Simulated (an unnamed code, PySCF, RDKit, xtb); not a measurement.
# Which structure has the formula NH3S?, part 2 of 2

Task: start from the formula NH3S, draw up candidate structures, narrow them down in stages, and characterise the one that lies lowest at 600 K.

xtb, the unnamed code and PySCF; isolated molecules.

## (12) Density, orbitals and dipole (PBE0/def2-TZVPD)

input.yaml reads:

```yaml
crystal:
  periodic: [false, false, false]
  atoms:
    - {symbol: N, position_ang: [-1.556154, -0.322435, -0.805461]}
    - {symbol: S, position_ang: [-1.885339, 1.304789, -1.231832]}
    - {symbol: H, position_ang: [-2.235164, -0.661705, -0.129066]}
    - {symbol: H, position_ang: [-1.571300, -0.920122, -1.627780]}
    - {symbol: H, position_ang: [-0.716517, 1.845311, -0.807341]}
basis:
  gaussian: {orbitals: def2-TZVPD}
total_charge: 0
hamiltonian: {xc: pbe0}
output: {forces: true, orbitals: {seedname: orbitals}}
```

On the command line:

```sh
dft run input.yaml --threads 1 --pin off --max-ram 2610MiB --events-out events.jsonl --progress --plain --runs-dir runs
```

Standard output (excerpt; [...] marks lines left out):

```text
Warning: RAYON_NUM_THREADS=1 ignored (pool sized by the plan → 1); use --threads N
Functional definition: PBE0
  name "PBE0"
[...]
647 factors; their error is unknown
[...]
mean field -12369.25937168 eV, -454.5618977240 hartree, gradient 5.5e-5 eV, S^2 0.000000; 0 other end points of the search recorded, 0 dependent functions left out
[...]
reference -12369.25940798 eV, -454.5618990580 hartree; 13, 13 occupied and 97, 97 virtual orbitals, 647 factors
Total energy: -12369.25940798 eV, -454.5618990580 hartree
Atom 0 at    -1.556154    -0.322435    -0.805461 Å, force    -0.190196    -0.029394    -0.079101 eV/Å
Atom 1 at    -1.885339     1.304789    -1.231832 Å, force     0.211160    -0.142733     0.118083 eV/Å
Atom 2 at    -2.235164    -0.661705    -0.129066 Å, force     0.165197     0.116823    -0.164470 eV/Å
Atom 3 at    -1.571300    -0.920122    -1.627780 Å, force     0.007990     0.178039     0.190303 eV/Å
Atom 4 at    -0.716517     1.845311    -0.807341 Å, force    -0.194151    -0.122735    -0.064816 eV/Å
Dipole moment:    -0.050473    -0.225953     0.016596 e Å
```

Run time: 1.9 s. Hardware: 1 thread of Arm Neoverse V2, shared host.

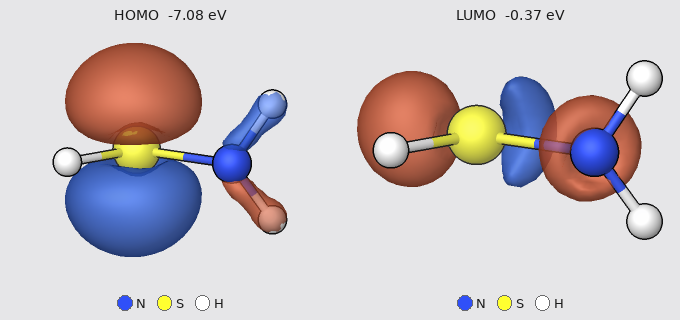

Frontier orbitals of this run, surfaces at ±0.2 Å^-3/2.

## (13) Frequencies after a tight-binding relaxation (GFN2-xTB)

start.xyz reads:

```xyz
5
c982a
N     -1.556154    -0.322435    -0.805461
S     -1.885339     1.304789    -1.231832
H     -2.235164    -0.661705    -0.129066
H     -1.571300    -0.920122    -1.627780
H     -0.716517     1.845311    -0.807341
```

On the command line:

```sh
xtb start.xyz --gfn 2 --ohess tight
```

Standard output (excerpt; [...] marks lines left out):

```text
* xtb version 6.7.1
[...]
          :  # basis functions                  17          :
[...]
          :  # electrons                        14          :
[...]
          :  Hamiltonian                  GFN2-xTB          :
[...]
          :  net charge                          0          :
          :  unpaired electrons                  0          :
[...]
   *** convergence criteria satisfied after 10 iterations ***
[...]
   *** GEOMETRY OPTIMIZATION CONVERGED AFTER 6 ITERATIONS ***
[...]
   *** convergence criteria satisfied after 3 iterations ***
[...]
         ::                     SUMMARY                     ::
         :::::::::::::::::::::::::::::::::::::::::::::::::::::
         :: total energy              -7.665361020987 Eh    ::
         :: gradient norm              0.000066885997 Eh/a0 ::
         :: HOMO-LUMO gap              4.206841222376 eV    ::
         ::.................................................::
         :: SCC energy                -7.716243690773 Eh    ::
         :: -> isotropic ES            0.010289743118 Eh    ::
         :: -> anisotropic ES         -0.000813676635 Eh    ::
         :: -> anisotropic XC          0.008128838048 Eh    ::
         :: -> dispersion             -0.001374927705 Eh    ::
         :: repulsion energy           0.050882669785 Eh    ::
         :: add. restraining           0.000000000000 Eh    ::
         :: total charge               0.000000000000 e     ::
         :::::::::::::::::::::::::::::::::::::::::::::::::::::
[...]
         7        2.0000           -0.3746399             -10.1945 (HOMO)
         8                         -0.2200413              -5.9876 (LUMO)
[...]
     #   Z          covCN         q      C6AA      α(0)
     1   7          2.631    -0.278    27.194     7.745
     2  16          1.838    -0.206   149.815    20.601
     3   1          0.862     0.164     1.307     1.791
     4   1          0.862     0.164     1.307     1.791
     5   1          0.922     0.156     1.355     1.821
Molecule has the following symmetry elements: (sigma)
It seems to be the Cs point group
[...]
          | TOTAL ENERGY               -7.665361020987 Eh   |
          | TOTAL ENTHALPY             -7.627820135562 Eh   |
          | TOTAL FREE ENERGY          -7.656188658450 Eh   |
          | GRADIENT NORM               0.000066890463 Eh/α |
[...]
```

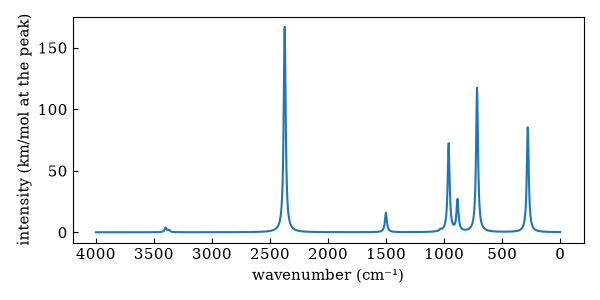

Harmonic infrared spectrum, unscaled, lines broadened by 10 cm⁻¹.

## (14) Electronic excitations (TD-B3LYP/def2-SVPD)

An in-house driver calls PySCF's response routines at TD-B3LYP/def2-SVPD; it has no typed input.

Standard output:

```text
coarse grid: 4552 points
cycle   1  E = -454.5328756934  dE =  6.437e-02  |g| = 2.528e-01  |ddm| = 2.259e+00
cycle   2  E = -454.5233943898  dE =  9.481e-03  |g| = 3.394e-01  |ddm| = 9.035e-01
cycle   3  E = -454.5485502625  dE = -2.516e-02  |g| = 5.714e-02  |ddm| = 4.244e-01
cycle   4  E = -454.5493982547  dE = -8.480e-04  |g| = 1.024e-02  |ddm| = 7.411e-02
cycle   5  E = -454.5494257414  dE = -2.749e-05  |g| = 2.728e-03  |ddm| = 1.642e-02
cycle   6  E = -454.5494277635  dE = -2.022e-06  |g| = 4.866e-04  |ddm| = 3.964e-03
final grid: 38856 points
cycle   7  E = -454.5883960777  dE = -7.390e-06  |g| = 3.029e-03  |ddm| = 1.588e-02
cycle   8  E = -454.5883924925  dE =  3.585e-06  |g| = 5.029e-03  |ddm| = 7.472e-03
cycle   9  E = -454.5883980986  dE = -5.606e-06  |g| = 2.123e-04  |ddm| = 5.048e-03
cycle  10  E = -454.5883981120  dE = -1.339e-08  |g| = 7.696e-05  |ddm| = 4.066e-04
cycle  11  E = -454.5883981137  dE = -1.685e-09  |g| = 1.477e-05  |ddm| = 1.111e-04
cycle  12  E = -454.5883981137  dE = -7.140e-11  |g| = 3.599e-06  |ddm| = 2.214e-05
converged SCF energy = -454.5883981137

Static polarisability (au): isotropic 32.921, principal 29.841 30.460 38.461

Singlet excitations
state   eV       nm        f      main configurations
  1   5.1253    241.9   0.00252   H->L 0.97
  2   5.7441    215.8   0.02774   H-1->L 0.99
  3   6.0589    204.6   0.04028   H->L+1 0.99
  4   6.6482    186.5   0.01967   H-1->L+1 0.98
  5   6.8306    181.5   0.01485   H->L+2 0.96
  6   7.3796    168.0   0.02190   H->L+3 0.97
  7   7.4578    166.2   0.06986   H-1->L+2 0.94
  8   7.5927    163.3   0.00363   H->L+4 0.95

Triplet excitations (Tamm-Dancoff, eV): 4.5961 5.0734 5.5610
```

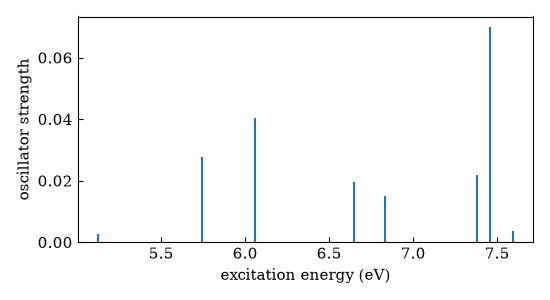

Vertical excitations as sticks.

The roots found:

```
excited state  energy (eV)  strength
            1        5.125    0.0025
            2        5.744    0.0277
            3        6.059    0.0403
            4        6.648    0.0197
            5        6.831    0.0149
            6        7.380    0.0219
            7        7.458    0.0699
            8        7.593    0.0036
```

## (15) NMR shieldings (GIAO PBE0/pcSseg-1)

An in-house driver calls PySCF's response routines at GIAO PBE0/pcSseg-1; it has no typed input.

Standard output:

```text
coarse grid: 4552 points
cycle   1  E = -454.4682717393  dE =  7.309e-02  |g| = 2.453e-01  |ddm| = 1.934e+00
cycle   2  E = -454.4694831885  dE = -1.211e-03  |g| = 2.532e-01  |ddm| = 4.307e-01
cycle   3  E = -454.4823295819  dE = -1.285e-02  |g| = 5.602e-02  |ddm| = 2.024e-01
cycle   4  E = -454.4830265307  dE = -6.969e-04  |g| = 1.182e-02  |ddm| = 5.453e-02
cycle   5  E = -454.4830552798  dE = -2.875e-05  |g| = 2.147e-03  |ddm| = 1.438e-02
cycle   6  E = -454.4830561950  dE = -9.153e-07  |g| = 4.359e-04  |ddm| = 2.544e-03
final grid: 38856 points
cycle   7  E = -454.4936183128  dE = -7.712e-06  |g| = 6.153e-03  |ddm| = 1.233e-02
cycle   8  E = -454.4936090189  dE =  9.294e-06  |g| = 9.034e-03  |ddm| = 9.848e-03
cycle   9  E = -454.4936259995  dE = -1.698e-05  |g| = 3.754e-04  |ddm| = 5.956e-03
cycle  10  E = -454.4936260294  dE = -2.990e-08  |g| = 7.125e-05  |ddm| = 4.461e-04
cycle  11  E = -454.4936260306  dE = -1.243e-09  |g| = 1.839e-05  |ddm| = 9.065e-05
cycle  12  E = -454.4936260307  dE = -9.982e-11  |g| = 1.987e-06  |ddm| = 2.287e-05
converged SCF energy = -454.4936260307

GIAO shielding tensors (ppm)
atom      isotropic    diamagn.    paramagn.     s11        s22        s33       span
  0 N      268.614     315.657     -47.042    224.480    275.542    305.820     81.340
  1 S      418.370    1052.904    -634.534    226.133    231.793    797.185    571.052
  2 H       30.469      30.659      -0.189     21.020     28.152     42.236     21.215
  3 H       30.469      30.447       0.023     21.020     28.152     42.236     21.215
  4 H       26.456      28.352      -1.896     19.028     25.300     35.040     16.012
```

Isotropic shieldings, averaged over atoms that the bond graph makes equivalent (absolute, not shifts):

```
 atoms  shielding (ppm)
    N1            268.6
    S2            418.4
H3, H4            30.47
    H5            26.46
```

## (16) The cation at the same geometry (PBE0/def2-TZVPD)

Changes to input.yaml since step 12:

```diff
@@ -1 +1,4 @@
+basis:
+  gaussian:
+    orbitals: def2-TZVPD
 crystal:
@@ -8,6 +11,7 @@
     - {symbol: H, position_ang: [-0.716517, 1.845311, -0.807341]}
-basis:
-  gaussian: {orbitals: def2-TZVPD}
-total_charge: 0
-hamiltonian: {xc: pbe0}
-output: {forces: true, orbitals: {seedname: orbitals}}
+total_charge: 1
+magnetization:
+  spin_polarized: true
+  initial_magnetization: 1
+hamiltonian:
+  xc: pbe0
```

On the command line:

```sh
dft run input.yaml --threads 1 --pin off --max-ram 2610MiB --events-out events.jsonl --progress --plain --runs-dir runs
```

Standard output:

```text
Warning: RAYON_NUM_THREADS=1 ignored (pool sized by the plan → 1); use --threads N
[... 2 set-up lines as earlier in the session ...]
  parameter a = 0.25
  parameter kappa = 0.804
  parameter beta = 0.06672455060314922
  exchange = (1 - a)*pbe_x(kappa = kappa, mu = beta*pi^2/3) + a*exact_x
  correlation = pbe_c(beta = beta)
647 factors; their error is unknown
mean field evaluation 1: about -12347.0299 eV, gradient 5.8e1 eV
mean field evaluation 2: about -12300.6494 eV, gradient 9.6e1 eV
mean field evaluation 4: about -12359.4352 eV, gradient 6.0e0 eV
mean field evaluation 8: about -12359.5966 eV, gradient 2.0e-1 eV
mean field evaluation 16: about -12359.5968 eV, gradient 4.8e-5 eV
mean field -12359.59675553 eV, -454.2068031300 hartree, gradient 1.5e-5 eV, S^2 0.756351; 2 other end points of the search recorded, 0 dependent functions left out
reference -12359.59677687 eV, -454.2068039144 hartree; 13, 12 occupied and 97, 98 virtual orbitals, 647 factors
Total energy: -12359.59677687 eV, -454.2068039144 hartree
```

It took 5.1 s on 1 thread of Arm Neoverse V2, shared host.

Difference from the parent: 9.66 eV.

## (17) The anion at the same geometry (PBE0/def2-TZVPD)

input.yaml reads:

```yaml
crystal:
  periodic: [false, false, false]
  atoms:
    - symbol: "N"
      position_ang: [-1.556154, -0.322435, -0.805461]
    - symbol: S
      position_ang: [-1.885339, 1.304789, -1.231832]
    - symbol: H
      position_ang: [-2.235164, -0.661705, -0.129066]
    - symbol: H
      position_ang: [-1.571300, -0.920122, -1.627780]
    - symbol: H
      position_ang: [-0.716517, 1.845311, -0.807341]
basis:
  gaussian:
    orbitals: def2-TZVPD
total_charge: -1
magnetization:
  spin_polarized: true
  initial_magnetization: 1
hamiltonian:
  xc: {name: PBE0}
scf:
  lower_state_search: "off"
```

On the command line:

```sh
dft run input.yaml --threads 1 --pin off --max-ram 2610MiB --events-out events.jsonl --progress --plain --runs-dir runs
```

Standard output (excerpt; [...] marks lines left out):

```text
Warning: RAYON_NUM_THREADS=1 ignored (pool sized by the plan → 1); use --threads N
[... 2 set-up lines as earlier in the session ...]
[...]
647 factors; their error is unknown
[...]
mean field -12368.40908934 eV, -454.5306504246 hartree, gradient 6.5e-6 eV, S^2 0.750508; 0 other end points of the search recorded, 0 dependent functions left out
reference -12368.40911772 eV, -454.5306514675 hartree; 14, 13 occupied and 96, 97 virtual orbitals, 647 factors
Total energy: -12368.40911772 eV, -454.5306514675 hartree
Checks for a lower state left out: stability, starts, cluster_reference, orbital_swaps, neighbouring_geometries, increment
```

It took 2 s on 1 thread of Arm Neoverse V2, shared host.

Parent less the species with the added electron: -0.85 eV. The extra electron isn't bound at this geometry, so the number measures the basis, not the molecule.

## (18) The triplet at the same geometry (PBE0/def2-TZVPD)

input.yaml reads:

```yaml
crystal:
  periodic: [false, false, false]
  atoms:
    - {symbol: N, position_ang: [-1.556154, -0.322435, -0.805461]}
    - {symbol: S, position_ang: [-1.885339, 1.304789, -1.231832]}
    - {symbol: H, position_ang: [-2.235164, -0.661705, -0.129066]}
    - {symbol: H, position_ang: [-1.571300, -0.920122, -1.627780]}
    - {symbol: H, position_ang: [-0.716517, 1.845311, -0.807341]}
basis:
  gaussian: {orbitals: def2-TZVPD}
total_charge: 0
magnetization: {spin_polarized: true, initial_magnetization: 2}
hamiltonian: {xc: pbe0}
```

On the command line:

```sh
dft run input.yaml --threads 1 --pin off --max-ram 2610MiB --events-out events.jsonl --progress --plain --runs-dir runs
```

Standard output (excerpt; [...] marks lines left out):

```text
Warning: RAYON_NUM_THREADS=1 ignored (pool sized by the plan → 1); use --threads N
[... 7 set-up lines as earlier in the session ...]
647 factors; their error is unknown
mean field evaluation 1: about -12358.6497 eV, gradient 4.0e1 eV
mean field evaluation 2: about -12335.6835 eV, gradient 7.4e1 eV
mean field evaluation 4: about -12364.5954 eV, gradient 5.3e0 eV
mean field evaluation 8: about -12364.7527 eV, gradient 1.9e-1 eV
mean field evaluation 16: about -12364.7528 eV, gradient 3.5e-4 eV
mean field evaluation 32: about -12364.6158 eV, gradient 1.2e0 eV
mean field -12364.75281121 eV, -454.3962846813 hartree, gradient 1.4e-5 eV, S^2 2.007576; 4 other end points of the search recorded, 0 dependent functions left out
reference -12364.75285783 eV, -454.3962863948 hartree; 14, 12 occupied and 96, 98 virtual orbitals, 647 factors
Total energy: -12364.75285783 eV, -454.3962863948 hartree
```

Wall time 4.8 s (1 thread of Arm Neoverse V2, shared host).

It lies 4.51 eV above the singlet.

## (19) Stability of the closed-shell solution (PBE0/def2-SVP)

job.py reads:

```python
# NS
from pyscf import gto, dft

mol = gto.Mole()
mol.atom = [
    ('N', (-1.556154, -0.322435, -0.805461)),
    ('S', (-1.885339, 1.304789, -1.231832)),
    ('H', (-2.235164, -0.661705, -0.129066)),
    ('H', (-1.571300, -0.920122, -1.627780)),
    ('H', (-0.716517, 1.845311, -0.807341)),
]
mol.basis = 'def2-svp'
mol.verbose = 3
mol.max_memory = 1860
mol.build()

myscf = dft.RKS(mol, xc='pbe0')
myscf = myscf.density_fit(auxbasis='def2-universal-jkfit')
myscf.grids.level = 3
myscf.max_cycle = 100
myscf.kernel()
if not myscf.converged:
    myscf = myscf.newton().run(myscf.mo_coeff, myscf.mo_occ)

e_tot = myscf.e_tot
print('Final energy', e_tot)
mo_i, mo_e, stable_i, stable_e = myscf.stability(internal=True, external=True, return_status=True)
print('stable: internal', stable_i, 'external', stable_e)
```

On the command line:

```sh
OMP_NUM_THREADS=1 python job.py
```

Standard output:

```text
converged SCF energy = -454.348414490992
Final energy -454.3484144909919
<class 'pyscf.df.df_jk.DFRKS'> wavefunction is stable in the internal stability analysis
<class 'pyscf.df.df_jk.DFRKS'> wavefunction is stable in the real -> complex stability analysis
<class 'pyscf.df.df_jk.DFRKS'> wavefunction is stable in the RHF/RKS -> UHF/UKS stability analysis
stable: internal True external True
```

## (20) Results

The summary covers parts 1 to 2.

| quantity | value |
| --- | --- |
| lowest structure found | NS, singlet, Cs |
| next finalist | NS, singlet, 0.4 kcal/mol higher in G |
| share at equilibrium, among the finalists | 58.7 % |
| funnel | 8 starts, 5 minima at GFN2-xTB, 6 screening runs, 3 relaxed, 3 ranked |
| harmonic wavenumbers, lowest and highest (PBE0-D3(BJ)/def2-SVP) | 447 and 3657 cm⁻¹ |
| rotational constants, same geometry | 4.882, 0.4755, 0.4666 cm⁻¹ |
| dipole moment (PBE0/def2-TZVPD) | 1.11 D |
| HOMO energy (PBE0/def2-TZVPD) | -7.08 eV |
| LUMO energy (PBE0/def2-TZVPD) | -0.37 eV |
| HOMO–LUMO gap (PBE0/def2-TZVPD) | 6.70 eV |
| lowest excitation (TD-B3LYP/def2-SVPD) | 5.13 eV (f = 0.003) |
| strongest of the states computed, same level | 7.46 eV (f = 0.070) |
| lowest triplet excitation, same level, Tamm-Dancoff | 4.60 eV |
| vertical ionisation energy | 9.66 eV |
| vertical electron affinity | -0.85 eV (unbound: the value depends on the basis) |
| vertical triplet less singlet | +4.51 eV |

The search ends on `NS`. The next finalist is drawn with the same bonds. At 0.4 kcal/mol the two aren't resolved. GFN2-xTB, HF/STO-3G, r2SCAN-D4/def2-SVP, PBE0-D3(BJ)/def2-SVP, HF/def2-TZVPP and MP2/def2-TZVPP already put its bonding pattern lowest among the structures in one piece. Lowest found is not proven lowest: the search is finite, and each finalist counts with one conformer. The lowest isomer need not be the one that is made and kept in a bottle, which depends on barriers.
